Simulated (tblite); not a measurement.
Run report: C$_{6}$H$_{18}$S$_{3}$Si$_{3}$, geometry relaxation (part 1 of 4)

- system: C$_{6}$H$_{18}$S$_{3}$Si$_{3}$, SMILES C[Si]1(C)S[Si](C)(C)S[Si](C)(C)S1
- method: GFN2-xTB geometry optimisation, gas phase (tblite 0.8.0)

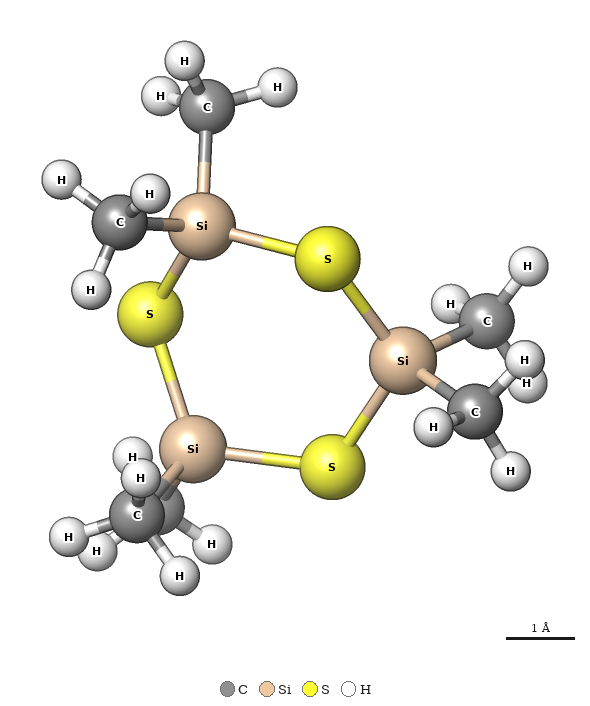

The structure as given in the input (ball-and-stick view, seen at a tilt). Bond lengths as drawn: C–H 1.09 to 1.13 Å, C–Si 1.87 to 1.90 Å and S–Si 2.09 to 2.11 Å.

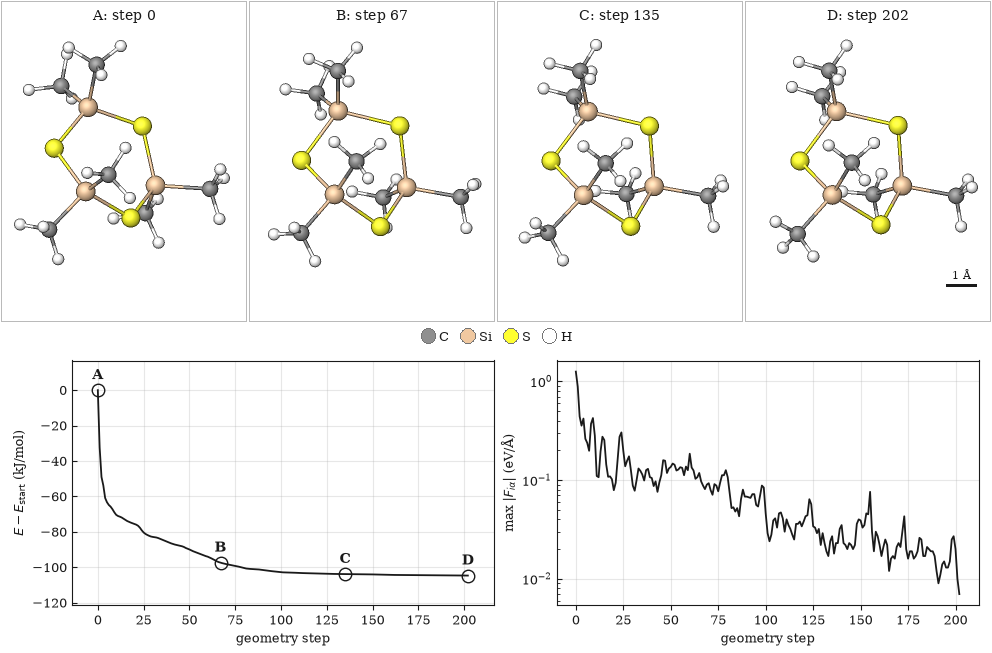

Frames of the relaxation (ball-and-stick view, seen at a tilt) above the curves, on which the letters mark them (steps are counted from 0).

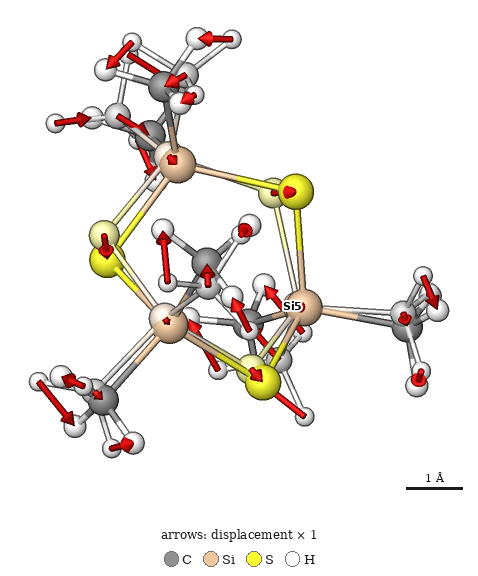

Start (faint) and end (solid) with the displacements as red arrows, at true length (ball-and-stick view, seen at a tilt). The two geometries are laid on each other by the best rigid fit. H28 moves most after the best rigid fit: 1.26 Å. By element the largest moves are H 1.26 Å, S 0.98 Å, C 0.86 Å, Si 0.25 Å. Among the contacts that change: S8–Si9 2.089 → 2.172 Å, S4–Si5 2.101 → 2.172 Å, Si2–S12 2.108 → 2.174 Å, C1–H15 1.129 → 1.085 Å. Among the angles that change: Si5–S8–Si9 118.8° → 105.5°, Si2–S4–Si5 117.0° → 106.0°, C6–Si5–C7 103.7° → 113.9°. Over 202 geometry steps the energy falls by 104.6 kJ/mol. The largest force component goes from 1.3 to 0.007 eV/Å. (Atoms are counted from 1 in the order of the input.)

The input that produced these results follows, with the program's output.

**The input**
```
{"job": {"kind": "relax", "xc": "GFN2-xTB", "basis": "xTB"}, "charge": 0, "multiplicity": 1}
C      3.567100    -0.333800     1.304400
Si     2.041700    -0.187900     0.186100
C      2.744300    -0.215800    -1.548500
S      0.863500    -1.925600     0.357700
Si    -1.218100    -1.685700     0.204600
C     -1.836000    -3.002300    -1.003400
C     -1.924800    -2.226600     1.848200
S     -1.931800     0.143600    -0.505800
Si    -0.842000     1.877700    -0.095500
C     -0.664100     2.823300    -1.706900
C     -1.910300     2.990400     0.981900
S      1.076800     1.610600     0.714400
H      3.624500    -1.313700     1.800100
H      4.486500    -0.097800     0.717300
H      3.531800     0.439700     2.126100
H      2.947000    -1.291100    -1.745200
H      3.686200     0.335800    -1.629400
H      1.967700     0.092100    -2.280700
H     -2.946900    -3.060200    -0.917800
H     -1.624900    -2.699500    -2.047400
H     -1.404700    -3.983600    -0.782500
H     -1.436100    -1.648200     2.663100
H     -3.014900    -2.162400     1.868700
H     -1.557300    -3.285400     1.973100
H     -0.463000     3.896700    -1.438400
H      0.233500     2.482200    -2.246900
H     -1.576800     2.753100    -2.331500
H     -2.488600     3.686000     0.327300
H     -2.660600     2.395300     1.551300
H     -1.287600     3.621700     1.671800
```

The first line tells a small driver script what to run in tblite; the rest is the geometry in Å.

Launched with:
```bash
OMP_NUM_THREADS=2 python <driver script> task.json out
```

**Output**
```
step      E/eV     max force
  0   -1007.96251    1.505
  1   -1008.29830    1.074
  2   -1008.47023    0.525
  3   -1008.51993    0.416
  4   -1008.59334    0.450
  5   -1008.61834    0.282
  6   -1008.63418    0.274
  7   -1008.64426    0.237
  8   -1008.65909    0.401
  9   -1008.67691    0.453
 10   -1008.69158    0.294
 11   -1008.69862    0.155
 12   -1008.70253    0.147
 13   -1008.70732    0.211
 14   -1008.71432    0.290
 15   -1008.72178    0.261
 16   -1008.72788    0.144
 17   -1008.73289    0.143
 18   -1008.73736    0.137
 19   -1008.74155    0.115
 20   -1008.74536    0.116
 21   -1008.74944    0.125
 22   -1008.75602    0.176
 23   -1008.76750    0.302
 24   -1008.78263    0.339
 25   -1008.79509    0.233
 26   -1008.80346    0.142
 27   -1008.80945    0.158
 28   -1008.81457    0.175
 29   -1008.81875    0.126
 30   -1008.82100    0.088
 31   -1008.82246    0.081
 32   -1008.82448    0.106
 33   -1008.82776    0.142
 34   -1008.83220    0.161
 35   -1008.83687    0.155
 36   -1008.84128    0.133
 37   -1008.84567    0.150
 38   -1008.85010    0.152
 39   -1008.85457    0.131
 40   -1008.85869    0.141
 41   -1008.86233    0.116
 42   -1008.86560    0.109
 43   -1008.86817    0.104
 44   -1008.87031    0.103
 45   -1008.87276    0.117
 46   -1008.87580    0.159
 47   -1008.87980    0.157
 48   -1008.88572    0.144
 49   -1008.88980    0.154
 50   -1008.89441    0.165
 51   -1008.89978    0.148
 52   -1008.90471    0.158
 53   -1008.90893    0.138
 54   -1008.91300    0.140
 55   -1008.91751    0.146
 56   -1008.92200    0.141
 57   -1008.92601    0.143
 58   -1008.92974    0.152
 59   -1008.93357    0.159
 60   -1008.93664    0.209
 61   -1008.94151    0.150
 62   -1008.94660    0.144
 63   -1008.95199    0.140
 64   -1008.95783    0.159
 65   -1008.96400    0.151
 66   -1008.96832    0.117
 67   -1008.97172    0.109
 68   -1008.97471    0.106
 69   -1008.97739    0.129
 70   -1008.97982    0.103
 71   -1008.98198    0.093
 72   -1008.98429    0.085
 73   -1008.98623    0.093
 74   -1008.98896    0.097
 75   -1008.99107    0.111
 76   -1008.99310    0.113
 77   -1008.99524    0.119
 78   -1008.99780    0.118
 79   -1009.00065    0.138
 80   -1009.00351    0.136
 81   -1009.00590    0.089
 82   -1009.00722    0.069
 83   -1009.00814    0.059
 84   -1009.00880    0.060
 85   -1009.00937    0.061
 86   -1009.00996    0.044
 87   -1009.01067    0.067
 88   -1009.01161    0.085
 89   -1009.01284    0.077
 90   -1009.01431    0.079
 91   -1009.01588    0.076
 92   -1009.01738    0.072
 93   -1009.01883    0.097
 94   -1009.02019    0.101
 95   -1009.02147    0.065
 96   -1009.02269    0.065
 97   -1009.02403    0.071
 98   -1009.02550    0.111
 99   -1009.02690    0.095
100   -1009.02781    0.059
101   -1009.02828    0.035
102   -1009.02856    0.033
103   -1009.02880    0.032
104   -1009.02906    0.041
105   -1009.02937    0.042
106   -1009.02976    0.037
107   -1009.03024    0.049
108   -1009.03080    0.052
109   -1009.03138    0.051
110   -1009.03188    0.046
111   -1009.03231    0.041
112   -1009.03267    0.036
113   -1009.03299    0.037
114   -1009.03325    0.034
115   -1009.03346    0.032
116   -1009.03366    0.038
117   -1009.03391    0.044
118   -1009.03421    0.047
119   -1009.03451    0.038
120   -1009.03477    0.038
121   -1009.03505    0.046
122   -1009.03542    0.050
123   -1009.03591    0.066
124   -1009.03642    0.063
125   -1009.03682    0.041
126   -1009.03708    0.034
127   -1009.03728    0.036
128   -1009.03746    0.034
129   -1009.03762    0.026
130   -1009.03773    0.029
131   -1009.03780    0.023
132   -1009.03789    0.021
133   -1009.03799    0.023
134   -1009.03810    0.026
135   -1009.03820    0.028
136   -1009.03830    0.021
137   -1009.03840    0.024
138   -1009.03852    0.030
139   -1009.03869    0.037
140   -1009.03888    0.037
141   -1009.03906    0.026
142   -1009.03921    0.024
143   -1009.03934    0.029
144   -1009.03946    0.030
145   -1009.03956    0.023
146   -1009.03966    0.023
147   -1009.03976    0.030
148   -1009.03992    0.044
149   -1009.04014    0.046
150   -1009.04041    0.052
151   -1009.04072    0.043
152   -1009.04109    0.049
153   -1009.04152    0.060
154   -1009.04198    0.054
155   -1009.04218    0.092
156   -1009.04256    0.030
157   -1009.04272    0.027
158   -1009.04300    0.032
159   -1009.04312    0.035
160   -1009.04330    0.024
161   -1009.04340    0.017
162   -1009.04349    0.022
163   -1009.04358    0.027
164   -1009.04367    0.027
165   -1009.04377    0.013
166   -1009.04383    0.017
167   -1009.04389    0.019
168   -1009.04397    0.017
169   -1009.04409    0.022
170   -1009.04427    0.025
171   -1009.04447    0.029
172   -1009.04463    0.036
173   -1009.04466    0.045
174   -1009.04485    0.020
175   -1009.04495    0.016
176   -1009.04513    0.020
177   -1009.04521    0.021
178   -1009.04534    0.018
179   -1009.04542    0.018
180   -1009.04555    0.024
181   -1009.04566    0.029
182   -1009.04579    0.027
183   -1009.04591    0.020
184   -1009.04600    0.020
185   -1009.04608    0.022
186   -1009.04617    0.021
187   -1009.04628    0.022
188   -1009.04639    0.023
189   -1009.04647    0.020
190   -1009.04653    0.016
191   -1009.04657    0.012
192   -1009.04660    0.014
193   -1009.04663    0.014
194   -1009.04666    0.017
195   -1009.04670    0.016
196   -1009.04675    0.014
197   -1009.04680    0.018
198   -1009.04686    0.025
199   -1009.04692    0.029
200   -1009.04699    0.024
201   -1009.04704    0.013
202   -1009.04707    0.009
```

**Trajectory as extended XYZ (Å, eV, eV/Å), 27 of the 203 frames kept, from step=0 to step=202**
```
30
Properties=species:S:1:pos:R:3:forces:R:3 step=0 energy=-1007.96251
C     3.5671   -0.3338    1.3044    0.4030   0.8800   0.9440
Si    2.0417   -0.1879    0.1861    0.9920   0.0480   0.1550
C     2.7443   -0.2158   -1.5485   -0.3730  -0.7150  -0.8480
S     0.8635   -1.9256    0.3577    0.6440  -0.9790   0.2730
Si   -1.2181   -1.6857    0.2046   -0.4500  -0.9620  -0.1360
C    -1.8360   -3.0023   -1.0034   -0.7190   0.2010  -0.6890
C    -1.9248   -2.2266    1.8482    0.8770  -0.5200   0.9420
S    -1.9318    0.1436   -0.5058   -1.2550  -0.0820  -0.8270
Si   -0.8420    1.8777   -0.0955   -0.2730   0.9360  -0.1440
C    -0.6641    2.8233   -1.7069    0.4320   0.8910  -0.4320
C    -1.9103    2.9904    0.9819   -0.5570   0.7290   0.7410
S     1.0768    1.6106    0.7144    0.5610   0.7590   0.9620
H     3.6245   -1.3137    1.8001    0.1980   0.4450  -0.4100
H     4.4865   -0.0978    0.7173   -0.7500  -0.5130   0.5740
H     3.5318    0.4397    2.1261    0.0010  -0.8110  -0.8060
H     2.9470   -1.2911   -1.7452    0.0550   0.7310  -0.1160
H     3.6862    0.3358   -1.6294   -0.5590  -0.0470  -0.2590
H     1.9677    0.0921   -2.2807    0.8650   0.0210   0.2170
H    -2.9469   -3.0602   -0.9178    0.8910  -0.0960  -0.0760
H    -1.6249   -2.6995   -2.0474   -0.0450  -0.4560   0.5530
H    -1.4047   -3.9836   -0.7825   -0.1590   0.3770  -0.2280
H    -1.4361   -1.6482    2.6631   -0.7510  -0.3760  -0.3050
H    -3.0149   -2.1624    1.8687    0.4430  -0.1000   0.2930
H    -1.5573   -3.2854    1.9731   -0.7390   0.9980   0.0720
H    -0.4630    3.8967   -1.4384   -0.3350  -0.9570  -0.4460
H     0.2335    2.4822   -2.2469   -0.5870   0.1540  -0.1280
H    -1.5768    2.7531   -2.3315    0.8050   0.1080   0.3090
H    -2.4886    3.6860    0.3273    0.4880  -0.5660   0.5630
H    -2.6606    2.3953    1.5513    0.6600   0.6140  -0.1960
H    -1.2876    3.6217    1.6718   -0.7630  -0.7120  -0.5500
30
Properties=species:S:1:pos:R:3:forces:R:3 step=8 energy=-1008.65909
C     3.5780   -0.3075    1.3528   -0.0430  -0.0920  -0.0820
Si    2.0682   -0.1764    0.2005    0.3460  -0.0200  -0.0790
C     2.7233   -0.2385   -1.5888   -0.0120   0.1050   0.0230
S     0.9246   -2.0025    0.4005   -0.0320   0.0380   0.0400
Si   -1.2133   -1.7196    0.1905   -0.2040  -0.2900   0.1040
C    -1.8570   -3.0052   -1.0490    0.0770  -0.0350   0.0080
C    -1.8959   -2.2293    1.8930   -0.0870   0.0810  -0.0260
S    -2.0158    0.1365   -0.5841    0.1180  -0.0570   0.0000
Si   -0.8508    1.8966   -0.1025   -0.1340   0.3720  -0.0660
C    -0.6222    2.8500   -1.7340   -0.0080  -0.0910  -0.0240
C    -1.9301    3.0040    1.0135    0.0380  -0.0740  -0.0210
S     1.0910    1.6556    0.8297   -0.0750  -0.1420   0.0570
H     3.6550   -1.2999    1.7914   -0.0480   0.1080   0.0140
H     4.4833   -0.1392    0.7732   -0.0560   0.0280   0.1040
H     3.5397    0.4292    2.1484    0.0130  -0.0530   0.0080
H     2.9720   -1.2725   -1.8171   -0.0230   0.0720  -0.0490
H     3.6301    0.3524   -1.6900   -0.0630   0.0160  -0.0060
H     2.0150    0.1120   -2.3313   -0.0690  -0.0150  -0.0320
H    -2.9365   -3.0900   -0.9529    0.0710   0.0080  -0.0620
H    -1.6264   -2.7512   -2.0792   -0.0190  -0.0170   0.0210
H    -1.4193   -3.9763   -0.8300   -0.0360   0.0500  -0.0610
H    -1.4948   -1.6470    2.7170    0.0050   0.0110  -0.0080
H    -2.9808   -2.1668    1.9264    0.0510   0.0530  -0.0060
H    -1.6216   -3.2693    2.0488    0.0120   0.0410   0.0920
H    -0.4659    3.9018   -1.5115    0.0710  -0.0330  -0.0580
H     0.2183    2.4954   -2.3237   -0.0050   0.0310  -0.0010
H    -1.5187    2.7678   -2.3430    0.0440  -0.0090   0.0090
H    -2.4927    3.6825    0.3745    0.0150  -0.0590   0.1070
H    -2.6443    2.4341    1.6006    0.0390   0.0070   0.0060
H    -1.3303    3.6018    1.6925    0.0120  -0.0320  -0.0150
30
Properties=species:S:1:pos:R:3:forces:R:3 step=16 energy=-1008.72788
C     3.5823   -0.3124    1.3647   -0.0380  -0.0140  -0.0210
Si    2.1056   -0.1865    0.1764   -0.1320  -0.0080   0.0560
C     2.7090   -0.2011   -1.6291   -0.0500   0.0340   0.0400
S     0.9310   -1.9996    0.4393   -0.0440  -0.0180  -0.0330
Si   -1.2290   -1.7804    0.2114    0.0930   0.0890   0.0060
C    -1.8509   -3.0355   -1.0726    0.0630   0.0630   0.0570
C    -1.9202   -2.2156    1.9305    0.0140   0.0430  -0.0390
S    -1.9466    0.1096   -0.6099    0.0470  -0.0020   0.0020
Si   -0.8557    1.9357   -0.1212    0.0090  -0.1440  -0.0070
C    -0.6016    2.8549   -1.7702    0.0100  -0.0550   0.0530
C    -1.9291    3.0023    1.0358    0.0680  -0.0740  -0.0200
S     1.0399    1.5737    0.8894   -0.0410   0.0550  -0.0590
H     3.6312   -1.3030    1.8053    0.0060   0.0150   0.0210
H     4.5122   -0.1405    0.8304   -0.0230   0.0120   0.0360
H     3.5121    0.4177    2.1667   -0.0070  -0.0510  -0.0460
H     2.9735   -1.2271   -1.8774   -0.0010   0.0940  -0.0620
H     3.5948    0.4163   -1.7475   -0.0410   0.0080  -0.0150
H     1.9636    0.1376   -2.3428   -0.0230  -0.0200   0.0230
H    -2.9337   -3.1107   -1.0008    0.1000  -0.0270  -0.0660
H    -1.5961   -2.7415   -2.0878   -0.0370  -0.0310   0.0580
H    -1.4201   -4.0141   -0.8818   -0.0420   0.0200  -0.0300
H    -1.5035   -1.5922    2.7180   -0.0240  -0.0110  -0.0330
H    -3.0023   -2.1292    1.9608    0.0200   0.0210   0.0040
H    -1.6562   -3.2489    2.1482   -0.0270   0.0910   0.0410
H    -0.4208    3.9105   -1.5790    0.0190  -0.0780  -0.0470
H     0.2330    2.4680   -2.3490   -0.0190   0.0160   0.0250
H    -1.4989    2.7671   -2.3777    0.0540   0.0180   0.0210
H    -2.5275    3.6905    0.4414    0.0470  -0.0620   0.0900
H    -2.6088    2.4009    1.6345    0.0480   0.0280  -0.0220
H    -1.3056    3.5822    1.7109   -0.0450  -0.0110  -0.0320
```

Run time: the GFN2-xTB geometry optimisation behind this (30 atoms in its input) took 6.2 s of wall time on 2 threads of Intel Xeon Platinum 8581C, with a peak memory of 0.18 GiB. The host was shared with other jobs, which can slow a run.
